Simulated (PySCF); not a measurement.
## C4H5F4N: NMR shielding calculation

The run: NMR shielding calculation of C4H5F4N. Method and program: GIAO PBE0/pcSseg-1 NMR shielding, non-relativistic, gas phase (PySCF 2.14.0).

The geometry comes from this level: GFN2-xTB, NEB image 0 of 0 to 8. It belongs to a series of runs on one base structure; here: NEB image 0 of 0 to 8. Figures and captions count atoms from 1; the log counts them from 0 in places.

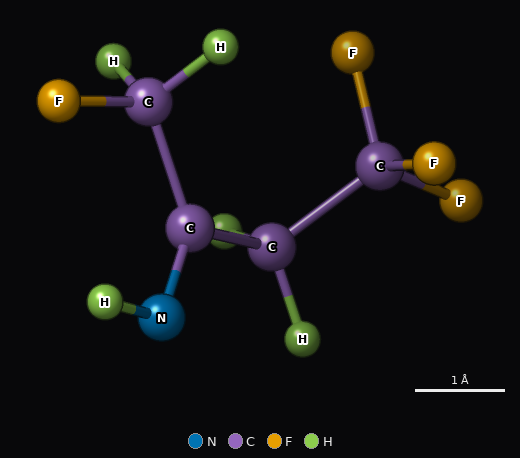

Figure 1. The structure (ball-and-stick view, seen at a tilt).

Input:
```
{"job": {"kind": "nmr", "xc": "PBE0", "basis": "pcSseg-1", "pop": false}, "charge": 0, "multiplicity": 1}
N      0.406900     1.957400    -0.572000
C      0.420400     0.747100    -0.255700
C      1.362800     0.093700     0.732900
F      2.360800     0.968800     1.073400
C     -0.579600    -0.164700    -0.928300
C     -1.400200    -0.980800     0.052100
F     -1.897600    -0.246000     1.053900
F     -2.439300    -1.571300    -0.550300
F     -0.688300    -1.968000     0.627000
H      1.105900     2.538900    -0.115200
H      1.837700    -0.798000     0.310400
H      0.838200    -0.170100     1.658600
H     -1.260400     0.456000    -1.513800
H     -0.068100    -0.863300    -1.595000
```

The first line tells a small driver script what to run in PySCF; the rest is the geometry in Å.

Command:
```bash
OMP_NUM_THREADS=1 python <driver script> task.json out
```

The program's output:
```
coarse grid: 12856 points
cycle   1  E = -608.6181729048  dE =  1.394e+00  |g| = 1.029e+00  |ddm| = 3.290e+00
cycle   2  E = -608.3486878937  dE =  2.695e-01  |g| = 1.649e+00  |ddm| = 1.742e+00
cycle   3  E = -608.7961063040  dE = -4.474e-01  |g| = 1.692e-01  |ddm| = 1.200e+00
cycle   4  E = -608.8010458265  dE = -4.940e-03  |g| = 8.480e-02  |ddm| = 1.772e-01
cycle   5  E = -608.8025009756  dE = -1.455e-03  |g| = 1.648e-02  |ddm| = 7.517e-02
cycle   6  E = -608.8025530509  dE = -5.208e-05  |g| = 3.671e-03  |ddm| = 1.575e-02
cycle   7  E = -608.8025558579  dE = -2.807e-06  |g| = 6.573e-04  |ddm| = 3.426e-03
final grid: 129104 points
cycle   8  E = -608.8795153530  dE = -5.702e-05  |g| = 8.451e-03  |ddm| = 2.933e-02
cycle   9  E = -608.8795076803  dE =  7.673e-06  |g| = 1.120e-02  |ddm| = 1.487e-02
cycle  10  E = -608.8795299659  dE = -2.229e-05  |g| = 9.699e-04  |ddm| = 7.630e-03
cycle  11  E = -608.8795301246  dE = -1.587e-07  |g| = 2.359e-04  |ddm| = 9.063e-04
cycle  12  E = -608.8795301326  dE = -7.957e-09  |g| = 8.154e-05  |ddm| = 2.009e-04
cycle  13  E = -608.8795301337  dE = -1.073e-09  |g| = 3.346e-05  |ddm| = 9.114e-05
cycle  14  E = -608.8795301339  dE = -2.337e-10  |g| = 8.755e-06  |ddm| = 3.020e-05
```

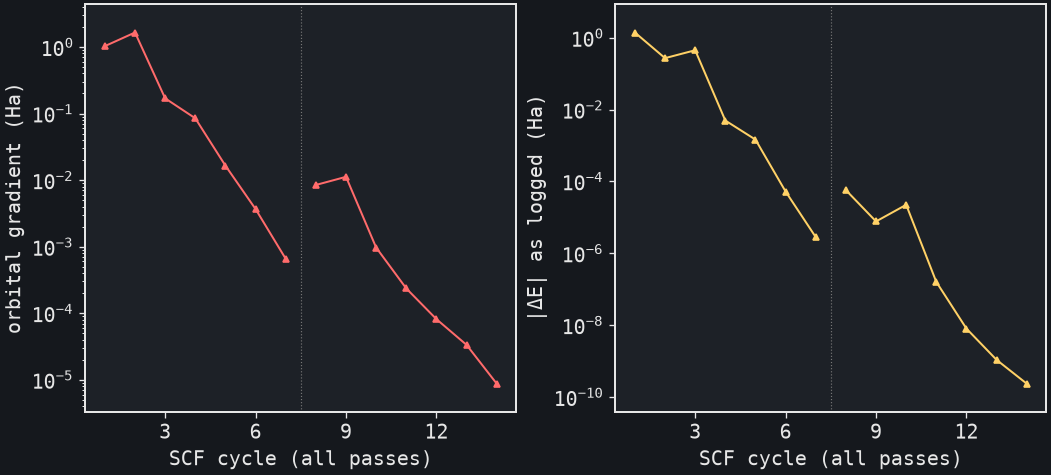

Figure 2. Convergence of the self-consistent field: orbital gradient and size of the energy change against the SCF cycle. The dotted line marks the change from a coarse to the final integration grid. The first 7 cycles use a coarse grid, the final grid takes over at cycle 8, and the field converges after 14 cycles in all.

```
converged SCF energy = -608.8795301339

GIAO shielding tensors (ppm)
atom      isotropic    diamagn.    paramagn.     s11        s22        s33       span
  0 N      -85.429     319.295    -404.724   -419.851    -99.237    262.800    682.650
  1 C       15.431     253.654    -238.223   -100.578     25.233    121.638    222.217
  2 C      100.686     246.468    -145.782     73.805     77.761    150.493     76.688
  3 F      434.848     469.290     -34.442    408.278    432.742    463.523     55.245
  4 C      138.065     251.468    -113.403    118.644    137.962    157.588     38.944
  5 C       52.358     242.229    -189.871     50.424     52.338     54.313      3.889
  6 F      253.704     475.331    -221.627    167.626    257.918    335.566    167.940
  7 F      245.912     469.788    -223.876    161.616    240.769    335.351    173.735
  8 F      245.562     475.648    -230.086    156.753    242.964    336.968    180.215
  9 H       19.874      31.785     -11.911     11.040     22.170     26.412     15.372
 10 H       26.578      29.158      -2.580     21.775     27.106     30.853      9.078
 11 H       26.364      29.344      -2.979     21.432     25.937     31.724     10.291
 12 H       28.269      29.832      -1.563     24.450     28.025     32.332      7.882
 13 H       28.545      29.547      -1.002     26.289     27.429     31.918      5.629
```

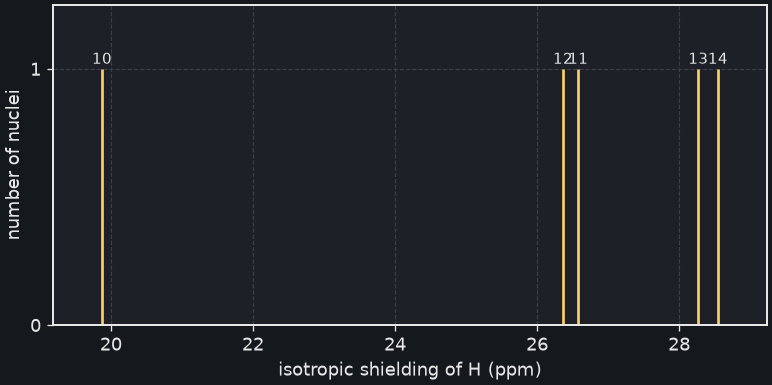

Figure 3. Isotropic shieldings of the hydrogen nuclei in this fixed geometry, labelled by atom number; shielding grows to the right, so chemical shift grows to the left. The least shielded is H10 (19.9 ppm), the most shielded H14 (28.5 ppm).

Results in brief:

| quantity | value |
| --- | --- |
| outcome | converged |
| total energy | −608.879530 hartree |
| HOMO | −8.04 eV |
| LUMO | −0.58 eV |
| dipole moment | 1.49 D |
| isotropic shielding, N | −85.4 ppm |
| isotropic shielding, C | 15.4 to 138.1 ppm |
| isotropic shielding, F | 245.6 to 434.8 ppm |
| isotropic shielding, H | 19.9 to 28.5 ppm |
| hardware | 1 CPU thread, shared host |
| wall time | 71 s |
| peak memory | 0.8 GiB |

Hardware used: one thread of Intel Xeon at 2.5 GHz. The machine was shared with other jobs.
